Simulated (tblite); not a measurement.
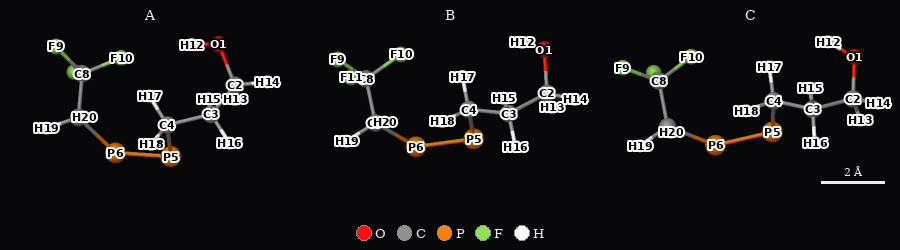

3 geometries from one relaxation of C₅H₉F₃OP₂, in shuffled order. A ball-and-stick model, seen at a tilt.

Level of theory: tblite 0.8.0, GFN2-xTB geometry optimisation, gas phase. 

Put them in the order of the run, from the start to the converged end.

Answer. C, B, A. They are steps 0, 101, 173, at +0.756 eV, +0.050 eV relative to the last. The energy falls by 0.756 eV in 173 geometry steps. The largest moves after the best rigid fit, 1.26 Å, are those of F9 and H12. Largest moves by element: F 1.26 Å, H 1.26 Å, O 1.21 Å, C 0.88 Å, P 0.85 Å. Among the contacts that change: C8–F9 1.396 → 1.343 Å, P6–C7 1.855 → 1.900 Å, C2–H14 1.137 → 1.093 Å, C8–F11 1.379 → 1.336 Å. Bond angles that change, for instance: P5–P6–C7 120.1° → 108.7°, C4–P5–P6 116.5° → 109.4°, P6–C7–H20 109.7° → 114.5°. Groups turn about O1–C2 by about 65°, C4–P5 by about 45°.

Timing: the GFN2-xTB geometry optimisation behind this (20 atoms in its input) took 1.9 s of wall time on one thread of Arm Neoverse V1, with a peak memory of 0.18 GiB. The host was shared with other jobs, which can slow a run.
